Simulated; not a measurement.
Molecular dynamics, with input and output: C$_{2}$H$_{5}$B$_{2}$N (part 1 of 4)

- system: C$_{2}$H$_{5}$B$_{2}$N
- method: RKS PBE0-D4/def2-mTZVP

It belongs to a series of runs on one base structure; here: dynamics from the highest image of the converged band. Figures and captions count atoms from 1; the log counts them from 0 in places.

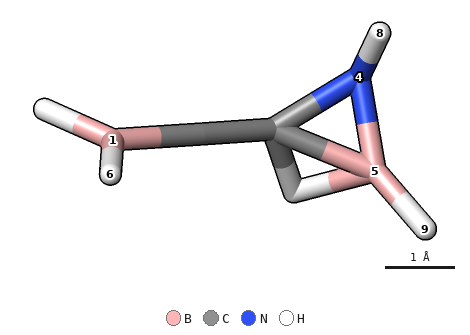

*The input geometry (stick view, seen at a tilt; atoms are numbered from 1 in the order of the input).*

Bond lengths as drawn: B–C 1.44 to 1.61 Å, B–H 1.18 to 1.41 Å, B–N 1.39 Å, C–C 1.28 Å, C–H 1.27 Å, C–N 1.49 Å and H–N 1.02 Å.

Key numbers:

| quantity | value |
| --- | --- |
| outcome | finished |
| mean temperature over the second half | 1410 K |
| trajectory | 200 steps, 100 fs |
| ensemble | nve |
| temperature in the input | 300.0 K |
| time step | 0.5 fs |
| potential energy (last step) | −4990.2811 eV |
| mean-field energy (last step) | −4990.1458 eV |
| largest force (length of the vector) (last step) | 4.927 eV/Å |
| hardware | 2 threads of Intel Xeon (Granite Rapids), 16 GiB of memory available, shared host |
| wall time | 4.9 min (CPU time 9.3 min) |
| peak memory | 0.23 GiB |

So short a trajectory is not equilibrated.

Input:
```yaml
crystal:
  periodic: [false, false, false]
  atoms:
    - { symbol: B, position_ang: [-0.399279, 1.675701, -1.49175] }
    - { symbol: C, position_ang: [-0.315986, 0.563361, -0.586235] }
    - { symbol: C, position_ang: [-0.314521, -0.425828, 0.223908] }
    - { symbol: "N", position_ang: [0.151321, -1.823395, 0.435531] }
    - { symbol: B, position_ang: [0.433564, -1.010874, 1.529937] }
    - { symbol: H, position_ang: [0.517886, 2.43965, -1.582076] }
    - { symbol: H, position_ang: [-1.37914, 1.827834, -2.161409] }
    - { symbol: H, position_ang: [0.896757, -2.170796, -0.164057] }
    - { symbol: H, position_ang: [1.192275, -0.764827, 2.40041] }
    - { symbol: H, position_ang: [-0.782876, -0.310815, 1.395749] }
basis:
  gaussian: { orbitals: def2-mTZVP }
hamiltonian:
  xc: pbe0
  dispersion: d4
md:
  timestep: 0.5
  n_steps: 200
  ensemble: nve
  temperature: 300.0
  initial_velocities: maxwell_boltzmann
  seed: 7540
```

Launch command:
```bash
dft run input.yaml --threads 2 --pin off --max-ram 3072MiB --backend cpu --events-out ev --progress --plain --runs-dir out
```

What the program printed:
```
Engine: dft, x86_64-unknown-linux-gnu
Functional definition: PBE0
  parameter a = 0.25
  parameter kappa = 0.804
  parameter beta = 0.06672455060314922
  exchange = (1 - a)*pbe_x(kappa = kappa, mu = beta*pi^2/3) + a*exact_x
  correlation = pbe_c(beta = beta)
1104 factors; integrals over basis functions are off by at most 7.1e-4 eV
mean field evaluation 1: about -4980.4597 eV, gradient 5.7e1 eV
mean field evaluation 2: about -4963.3045 eV, gradient 9.1e1 eV
mean field evaluation 4: about -4988.2736 eV, gradient 1.1e1 eV
mean field evaluation 8: about -4988.6659 eV, gradient 7.3e-1 eV
mean field evaluation 16: about -4988.6674 eV, gradient 1.6e-4 eV
mean field -4988.66743700 eV, -183.3301468697 hartree, gradient 1.9e-5 eV, S^2 0.000000; 0 other end points of the search recorded, 0 dependent functions left out
the calculation of the forces begins
reference -4988.66747386 eV, -183.3301482242 hartree; 17, 17 occupied and 93, 93 virtual orbitals, 1104 factors
md step     0: t =     0.00 fs  T =   300.0 K  F+E_penalty+E_count = -4988.80657535 eV  E_kin = 0.310224 eV  conserved = -4988.49635135 eV  (30 SCF iters)
these checks for a lower state are left out or cut short: starts, cluster_reference, orbital_swaps, neighbouring_geometries, increment
1104 factors; integrals over basis functions are off by at most 7.0e-4 eV
mean field -4988.66453732 eV, -183.3300403084 hartree, gradient 1.5e-5 eV, S^2 0.000000; 0 other end points of the search recorded, 0 dependent functions left out
the calculation of the forces begins
reference -4988.66457415 eV, -183.3300416616 hartree; 17, 17 occupied and 93, 93 virtual orbitals, 1104 factors
md step     1: t =     0.50 fs  T =   297.3 K  F+E_penalty+E_count = -4988.80376702 eV  E_kin = 0.307417 eV  conserved = -4988.49634956 eV  (35 SCF iters, 3 dispersion substeps)
[... from here on the SCF iterations and repeated set-up lines of each step are left out, up to the last step ...]
md step     2: t =     1.00 fs  T =   290.1 K  F+E_penalty+E_count = -4988.79631566 eV  E_kin = 0.299998 eV  conserved = -4988.49631723 eV  (35 SCF iters, 3 dispersion substeps)
md step     3: t =     1.50 fs  T =   279.0 K  F+E_penalty+E_count = -4988.78478785 eV  E_kin = 0.288524 eV  conserved = -4988.49626387 eV  (35 SCF iters, 3 dispersion substeps)
md step     4: t =     2.00 fs  T =   264.8 K  F+E_penalty+E_count = -4988.77007412 eV  E_kin = 0.273871 eV  conserved = -4988.49620344 eV  (35 SCF iters, 3 dispersion substeps)
md step     5: t =     2.50 fs  T =   248.5 K  F+E_penalty+E_count = -4988.75316839 eV  E_kin = 0.257019 eV  conserved = -4988.49614922 eV  (28 SCF iters, 3 dispersion substeps)
md step     6: t =     3.00 fs  T =   231.0 K  F+E_penalty+E_count = -4988.73495527 eV  E_kin = 0.238845 eV  conserved = -4988.49611052 eV  (28 SCF iters, 3 dispersion substeps)
md step     7: t =     3.50 fs  T =   212.7 K  F+E_penalty+E_count = -4988.71606338 eV  E_kin = 0.219973 eV  conserved = -4988.49609025 eV  (28 SCF iters, 3 dispersion substeps)
md step     8: t =     4.00 fs  T =   194.1 K  F+E_penalty+E_count = -4988.69681874 eV  E_kin = 0.200734 eV  conserved = -4988.49608508 eV  (28 SCF iters, 3 dispersion substeps)
md step     9: t =     4.50 fs  T =   175.2 K  F+E_penalty+E_count = -4988.67730136 eV  E_kin = 0.181215 eV  conserved = -4988.49608633 eV  (27 SCF iters, 3 dispersion substeps)
md step    10: t =     5.00 fs  T =   156.1 K  F+E_penalty+E_count = -4988.65748503 eV  E_kin = 0.161402 eV  conserved = -4988.49608304 eV  (28 SCF iters, 3 dispersion substeps)
md step    11: t =     5.50 fs  T =   136.7 K  F+E_penalty+E_count = -4988.63741340 eV  E_kin = 0.141348 eV  conserved = -4988.49606577 eV  (28 SCF iters, 3 dispersion substeps)
md step    12: t =     6.00 fs  T =   117.3 K  F+E_penalty+E_count = -4988.61734994 eV  E_kin = 0.121319 eV  conserved = -4988.49603067 eV  (28 SCF iters, 3 dispersion substeps)
md step    13: t =     6.50 fs  T =    98.5 K  F+E_penalty+E_count = -4988.59783865 eV  E_kin = 0.101857 eV  conserved = -4988.49598181 eV  (28 SCF iters, 3 dispersion substeps)
md step    14: t =     7.00 fs  T =    81.0 K  F+E_penalty+E_count = -4988.57964046 eV  E_kin = 0.083710 eV  conserved = -4988.49593014 eV  (28 SCF iters, 3 dispersion substeps)
md step    15: t =     7.50 fs  T =    65.4 K  F+E_penalty+E_count = -4988.56356352 eV  E_kin = 0.067675 eV  conserved = -4988.49588861 eV  (28 SCF iters, 3 dispersion substeps)
md step    16: t =     8.00 fs  T =    52.6 K  F+E_penalty+E_count = -4988.55026131 eV  E_kin = 0.054395 eV  conserved = -4988.49586615 eV  (27 SCF iters, 3 dispersion substeps)
md step    17: t =     8.50 fs  T =    42.8 K  F+E_penalty+E_count = -4988.54009318 eV  E_kin = 0.044230 eV  conserved = -4988.49586349 eV  (27 SCF iters, 3 dispersion substeps)
md step    18: t =     9.00 fs  T =    36.0 K  F+E_penalty+E_count = -4988.53310984 eV  E_kin = 0.037236 eV  conserved = -4988.49587387 eV  (27 SCF iters, 3 dispersion substeps)
md step    19: t =     9.50 fs  T =    32.2 K  F+E_penalty+E_count = -4988.52915514 eV  E_kin = 0.033268 eV  conserved = -4988.49588743 eV  (27 SCF iters, 3 dispersion substeps)
md step    20: t =    10.00 fs  T =    31.1 K  F+E_penalty+E_count = -4988.52801603 eV  E_kin = 0.032119 eV  conserved = -4988.49589673 eV  (31 SCF iters, 3 dispersion substeps)
md step    21: t =    10.50 fs  T =    32.5 K  F+E_penalty+E_count = -4988.52953874 eV  E_kin = 0.033639 eV  conserved = -4988.49590006 eV  (27 SCF iters, 3 dispersion substeps)
md step    22: t =    11.00 fs  T =    36.5 K  F+E_penalty+E_count = -4988.53366168 eV  E_kin = 0.037761 eV  conserved = -4988.49590055 eV  (27 SCF iters, 3 dispersion substeps)
md step    23: t =    11.50 fs  T =    43.0 K  F+E_penalty+E_count = -4988.54036879 eV  E_kin = 0.044465 eV  conserved = -4988.49590421 eV  (27 SCF iters, 3 dispersion substeps)
md step    24: t =    12.00 fs  T =    51.9 K  F+E_penalty+E_count = -4988.54959752 eV  E_kin = 0.053681 eV  conserved = -4988.49591649 eV  (28 SCF iters, 3 dispersion substeps)
md step    25: t =    12.50 fs  T =    63.1 K  F+E_penalty+E_count = -4988.56114958 eV  E_kin = 0.065209 eV  conserved = -4988.49594072 eV  (27 SCF iters, 3 dispersion substeps)
md step    26: t =    13.00 fs  T =    76.1 K  F+E_penalty+E_count = -4988.57463806 eV  E_kin = 0.078662 eV  conserved = -4988.49597653 eV  (26 SCF iters, 3 dispersion substeps)
md step    27: t =    13.50 fs  T =    90.4 K  F+E_penalty+E_count = -4988.58949313 eV  E_kin = 0.093473 eV  conserved = -4988.49601966 eV  (28 SCF iters, 3 dispersion substeps)
md step    28: t =    14.00 fs  T =   105.4 K  F+E_penalty+E_count = -4988.60502969 eV  E_kin = 0.108967 eV  conserved = -4988.49606269 eV  (28 SCF iters, 3 dispersion substeps)
md step    29: t =    14.50 fs  T =   120.4 K  F+E_penalty+E_count = -4988.62056547 eV  E_kin = 0.124469 eV  conserved = -4988.49609688 eV  (28 SCF iters, 3 dispersion substeps)
md step    30: t =    15.00 fs  T =   134.8 K  F+E_penalty+E_count = -4988.63555890 eV  E_kin = 0.139444 eV  conserved = -4988.49611503 eV  (28 SCF iters, 3 dispersion substeps)
md step    31: t =    15.50 fs  T =   148.5 K  F+E_penalty+E_count = -4988.64971998 eV  E_kin = 0.153605 eV  conserved = -4988.49611494 eV  (28 SCF iters, 3 dispersion substeps)
md step    32: t =    16.00 fs  T =   161.4 K  F+E_penalty+E_count = -4988.66304170 eV  E_kin = 0.166940 eV  conserved = -4988.49610194 eV  (28 SCF iters, 3 dispersion substeps)
md step    33: t =    16.50 fs  T =   173.7 K  F+E_penalty+E_count = -4988.67571747 eV  E_kin = 0.179630 eV  conserved = -4988.49608770 eV  (28 SCF iters, 3 dispersion substeps)
md step    34: t =    17.00 fs  T =   185.6 K  F+E_penalty+E_count = -4988.68796105 eV  E_kin = 0.191875 eV  conserved = -4988.49608571 eV  (28 SCF iters, 3 dispersion substeps)
md step    35: t =    17.50 fs  T =   197.0 K  F+E_penalty+E_count = -4988.69980111 eV  E_kin = 0.203697 eV  conserved = -4988.49610449 eV  (28 SCF iters, 3 dispersion substeps)
md step    36: t =    18.00 fs  T =   207.7 K  F+E_penalty+E_count = -4988.71095352 eV  E_kin = 0.214811 eV  conserved = -4988.49614258 eV  (28 SCF iters, 3 dispersion substeps)
md step    37: t =    18.50 fs  T =   217.3 K  F+E_penalty+E_count = -4988.72084543 eV  E_kin = 0.224657 eV  conserved = -4988.49618866 eV  (27 SCF iters, 3 dispersion substeps)
md step    38: t =    19.00 fs  T =   224.9 K  F+E_penalty+E_count = -4988.72878806 eV  E_kin = 0.232561 eV  conserved = -4988.49622692 eV  (28 SCF iters, 3 dispersion substeps)
md step    39: t =    19.50 fs  T =   230.1 K  F+E_penalty+E_count = -4988.73421701 eV  E_kin = 0.237972 eV  conserved = -4988.49624463 eV  (28 SCF iters, 3 dispersion substeps)
md step    40: t =    20.00 fs  T =   232.7 K  F+E_penalty+E_count = -4988.73688809 eV  E_kin = 0.240651 eV  conserved = -4988.49623694 eV  (28 SCF iters, 3 dispersion substeps)
md step    41: t =    20.50 fs  T =   232.8 K  F+E_penalty+E_count = -4988.73695039 eV  E_kin = 0.240742 eV  conserved = -4988.49620818 eV  (28 SCF iters, 3 dispersion substeps)
md step    42: t =    21.00 fs  T =   230.8 K  F+E_penalty+E_count = -4988.73487814 eV  E_kin = 0.238709 eV  conserved = -4988.49616916 eV  (28 SCF iters, 3 dispersion substeps)
md step    43: t =    21.50 fs  T =   227.4 K  F+E_penalty+E_count = -4988.73130089 eV  E_kin = 0.235168 eV  conserved = -4988.49613276 eV  (31 SCF iters, 3 dispersion substeps)
md step    44: t =    22.00 fs  T =   223.1 K  F+E_penalty+E_count = -4988.72679956 eV  E_kin = 0.230690 eV  conserved = -4988.49610973 eV  (28 SCF iters, 3 dispersion substeps)
md step    45: t =    22.50 fs  T =   218.2 K  F+E_penalty+E_count = -4988.72173709 eV  E_kin = 0.225632 eV  conserved = -4988.49610538 eV  (28 SCF iters, 3 dispersion substeps)
md step    46: t =    23.00 fs  T =   212.8 K  F+E_penalty+E_count = -4988.71617620 eV  E_kin = 0.220058 eV  conserved = -4988.49611795 eV  (28 SCF iters, 3 dispersion substeps)
md step    47: t =    23.50 fs  T =   206.7 K  F+E_penalty+E_count = -4988.70991043 eV  E_kin = 0.213772 eV  conserved = -4988.49613881 eV  (35 SCF iters, 3 dispersion substeps)
md step    48: t =    24.00 fs  T =   199.6 K  F+E_penalty+E_count = -4988.70260222 eV  E_kin = 0.206447 eV  conserved = -4988.49615522 eV  (35 SCF iters, 3 dispersion substeps)
md step    49: t =    24.50 fs  T =   191.3 K  F+E_penalty+E_count = -4988.69398444 eV  E_kin = 0.197829 eV  conserved = -4988.49615512 eV  (35 SCF iters, 3 dispersion substeps)
md step    50: t =    25.00 fs  T =   181.7 K  F+E_penalty+E_count = -4988.68404988 eV  E_kin = 0.187918 eV  conserved = -4988.49613232 eV  (35 SCF iters, 3 dispersion substeps)
md step    51: t =    25.50 fs  T =   171.2 K  F+E_penalty+E_count = -4988.67314553 eV  E_kin = 0.177055 eV  conserved = -4988.49609038 eV  (28 SCF iters, 3 dispersion substeps)
md step    52: t =    26.00 fs  T =   160.4 K  F+E_penalty+E_count = -4988.66191575 eV  E_kin = 0.165874 eV  conserved = -4988.49604195 eV  (28 SCF iters, 3 dispersion substeps)
md step    53: t =    26.50 fs  T =   150.0 K  F+E_penalty+E_count = -4988.65110847 eV  E_kin = 0.155106 eV  conserved = -4988.49600258 eV  (28 SCF iters, 3 dispersion substeps)
md step    54: t =    27.00 fs  T =   140.6 K  F+E_penalty+E_count = -4988.64133591 eV  E_kin = 0.145353 eV  conserved = -4988.49598273 eV  (28 SCF iters, 3 dispersion substeps)
md step    55: t =    27.50 fs  T =   132.4 K  F+E_penalty+E_count = -4988.63291386 eV  E_kin = 0.136932 eV  conserved = -4988.49598227 eV  (27 SCF iters, 3 dispersion substeps)
md step    56: t =    28.00 fs  T =   125.6 K  F+E_penalty+E_count = -4988.62586127 eV  E_kin = 0.129870 eV  conserved = -4988.49599151 eV  (27 SCF iters, 3 dispersion substeps)
md step    57: t =    28.50 fs  T =   120.0 K  F+E_penalty+E_count = -4988.62004530 eV  E_kin = 0.124048 eV  conserved = -4988.49599779 eV  (27 SCF iters, 3 dispersion substeps)
md step    58: t =    29.00 fs  T =   115.4 K  F+E_penalty+E_count = -4988.61537400 eV  E_kin = 0.119381 eV  conserved = -4988.49599275 eV  (27 SCF iters, 3 dispersion substeps)
md step    59: t =    29.50 fs  T =   112.1 K  F+E_penalty+E_count = -4988.61192416 eV  E_kin = 0.115948 eV  conserved = -4988.49597659 eV  (28 SCF iters, 3 dispersion substeps)
md step    60: t =    30.00 fs  T =   110.2 K  F+E_penalty+E_count = -4988.60994212 eV  E_kin = 0.113985 eV  conserved = -4988.49595671 eV  (28 SCF iters, 3 dispersion substeps)
md step    61: t =    30.50 fs  T =   110.0 K  F+E_penalty+E_count = -4988.60973153 eV  E_kin = 0.113788 eV  conserved = -4988.49594361 eV  (28 SCF iters, 3 dispersion substeps)
md step    62: t =    31.00 fs  T =   111.7 K  F+E_penalty+E_count = -4988.61149104 eV  E_kin = 0.115545 eV  conserved = -4988.49594595 eV  (27 SCF iters, 3 dispersion substeps)
md step    63: t =    31.50 fs  T =   115.3 K  F+E_penalty+E_count = -4988.61517785 eV  E_kin = 0.119211 eV  conserved = -4988.49596718 eV  (28 SCF iters, 3 dispersion substeps)
md step    64: t =    32.00 fs  T =   120.3 K  F+E_penalty+E_count = -4988.62045333 eV  E_kin = 0.124449 eV  conserved = -4988.49600395 eV  (28 SCF iters, 3 dispersion substeps)
md step    65: t =    32.50 fs  T =   126.4 K  F+E_penalty+E_count = -4988.62673493 eV  E_kin = 0.130688 eV  conserved = -4988.49604694 eV  (31 SCF iters, 3 dispersion substeps)
md step    66: t =    33.00 fs  T =   132.7 K  F+E_penalty+E_count = -4988.63334293 eV  E_kin = 0.137259 eV  conserved = -4988.49608351 eV  (28 SCF iters, 3 dispersion substeps)
md step    67: t =    33.50 fs  T =   138.9 K  F+E_penalty+E_count = -4988.63969882 eV  E_kin = 0.143597 eV  conserved = -4988.49610191 eV  (27 SCF iters, 3 dispersion substeps)
md step    68: t =    34.00 fs  T =   144.5 K  F+E_penalty+E_count = -4988.64550770 eV  E_kin = 0.149412 eV  conserved = -4988.49609614 eV  (27 SCF iters, 3 dispersion substeps)
md step    69: t =    34.50 fs  T =   149.7 K  F+E_penalty+E_count = -4988.65084975 eV  E_kin = 0.154780 eV  conserved = -4988.49606947 eV  (27 SCF iters, 3 dispersion substeps)
md step    70: t =    35.00 fs  T =   154.8 K  F+E_penalty+E_count = -4988.65612825 eV  E_kin = 0.160094 eV  conserved = -4988.49603425 eV  (28 SCF iters, 3 dispersion substeps)
md step    71: t =    35.50 fs  T =   160.4 K  F+E_penalty+E_count = -4988.66187916 eV  E_kin = 0.165872 eV  conserved = -4988.49600720 eV  (28 SCF iters, 3 dispersion substeps)
md step    72: t =    36.00 fs  T =   166.8 K  F+E_penalty+E_count = -4988.66851752 eV  E_kin = 0.172517 eV  conserved = -4988.49600091 eV  (28 SCF iters, 3 dispersion substeps)
md step    73: t =    36.50 fs  T =   174.2 K  F+E_penalty+E_count = -4988.67614447 eV  E_kin = 0.180127 eV  conserved = -4988.49601774 eV  (28 SCF iters, 3 dispersion substeps)
md step    74: t =    37.00 fs  T =   182.3 K  F+E_penalty+E_count = -4988.68451443 eV  E_kin = 0.188466 eV  conserved = -4988.49604800 eV  (28 SCF iters, 3 dispersion substeps)
md step    75: t =    37.50 fs  T =   190.6 K  F+E_penalty+E_count = -4988.69318291 eV  E_kin = 0.197108 eV  conserved = -4988.49607509 eV  (28 SCF iters, 3 dispersion substeps)
md step    76: t =    38.00 fs  T =   198.9 K  F+E_penalty+E_count = -4988.70175860 eV  E_kin = 0.205675 eV  conserved = -4988.49608403 eV  (28 SCF iters, 3 dispersion substeps)
md step    77: t =    38.50 fs  T =   207.0 K  F+E_penalty+E_count = -4988.71013512 eV  E_kin = 0.214068 eV  conserved = -4988.49606710 eV  (28 SCF iters, 3 dispersion substeps)
md step    78: t =    39.00 fs  T =   215.2 K  F+E_penalty+E_count = -4988.71860550 eV  E_kin = 0.222579 eV  conserved = -4988.49602648 eV  (29 SCF iters, 3 dispersion substeps)
md step    79: t =    39.50 fs  T =   224.2 K  F+E_penalty+E_count = -4988.72782499 eV  E_kin = 0.231853 eV  conserved = -4988.49597171 eV  (36 SCF iters, 3 dispersion substeps)
md step    80: t =    40.00 fs  T =   234.7 K  F+E_penalty+E_count = -4988.73865799 eV  E_kin = 0.242742 eV  conserved = -4988.49591550 eV  (35 SCF iters, 3 dispersion substeps)
md step    81: t =    40.50 fs  T =   247.7 K  F+E_penalty+E_count = -4988.75197983 eV  E_kin = 0.256110 eV  conserved = -4988.49586946 eV  (35 SCF iters, 3 dispersion substeps)
md step    82: t =    41.00 fs  T =   263.7 K  F+E_penalty+E_count = -4988.76850508 eV  E_kin = 0.272664 eV  conserved = -4988.49584097 eV  (34 SCF iters, 3 dispersion substeps)
md step    83: t =    41.50 fs  T =   283.2 K  F+E_penalty+E_count = -4988.78868714 eV  E_kin = 0.292855 eV  conserved = -4988.49583187 eV  (33 SCF iters, 3 dispersion substeps)
md step    84: t =    42.00 fs  T =   306.4 K  F+E_penalty+E_count = -4988.81269922 eV  E_kin = 0.316861 eV  conserved = -4988.49583864 eV  (33 SCF iters, 3 dispersion substeps)
md step    85: t =    42.50 fs  T =   333.3 K  F+E_penalty+E_count = -4988.84048954 eV  E_kin = 0.344636 eV  conserved = -4988.49585391 eV  (33 SCF iters, 3 dispersion substeps)
md step    86: t =    43.00 fs  T =   363.6 K  F+E_penalty+E_count = -4988.87189130 eV  E_kin = 0.376022 eV  conserved = -4988.49586967 eV  (29 SCF iters, 3 dispersion substeps)
md step    87: t =    43.50 fs  T =   397.3 K  F+E_penalty+E_count = -4988.90674827 eV  E_kin = 0.410867 eV  conserved = -4988.49588085 eV  (33 SCF iters, 3 dispersion substeps)
md step    88: t =    44.00 fs  T =   434.3 K  F+E_penalty+E_count = -4988.94499773 eV  E_kin = 0.449109 eV  conserved = -4988.49588841 eV  (34 SCF iters, 3 dispersion substeps)
md step    89: t =    44.50 fs  T =   474.6 K  F+E_penalty+E_count = -4988.98666069 eV  E_kin = 0.490761 eV  conserved = -4988.49589945 eV  (34 SCF iters, 3 dispersion substeps)
md step    90: t =    45.00 fs  T =   518.2 K  F+E_penalty+E_count = -4989.03173494 eV  E_kin = 0.535811 eV  conserved = -4988.49592346 eV  (34 SCF iters, 3 dispersion substeps)
md step    91: t =    45.50 fs  T =   564.8 K  F+E_penalty+E_count = -4989.08004554 eV  E_kin = 0.584079 eV  conserved = -4988.49596684 eV  (34 SCF iters, 3 dispersion substeps)
md step    92: t =    46.00 fs  T =   614.2 K  F+E_penalty+E_count = -4989.13113919 eV  E_kin = 0.635111 eV  conserved = -4988.49602869 eV  (34 SCF iters, 3 dispersion substeps)
md step    93: t =    46.50 fs  T =   665.5 K  F+E_penalty+E_count = -4989.18428983 eV  E_kin = 0.688189 eV  conserved = -4988.49610087 eV  (34 SCF iters, 3 dispersion substeps)
md step    94: t =    47.00 fs  T =   718.0 K  F+E_penalty+E_count = -4989.23861257 eV  E_kin = 0.742439 eV  conserved = -4988.49617393 eV  (34 SCF iters, 3 dispersion substeps)
md step    95: t =    47.50 fs  T =   770.7 K  F+E_penalty+E_count = -4989.29320360 eV  E_kin = 0.796960 eV  conserved = -4988.49624370 eV  (34 SCF iters, 3 dispersion substeps)
md step    96: t =    48.00 fs  T =   822.9 K  F+E_penalty+E_count = -4989.34721239 eV  E_kin = 0.850900 eV  conserved = -4988.49631227 eV  (34 SCF iters, 3 dispersion substeps)
```
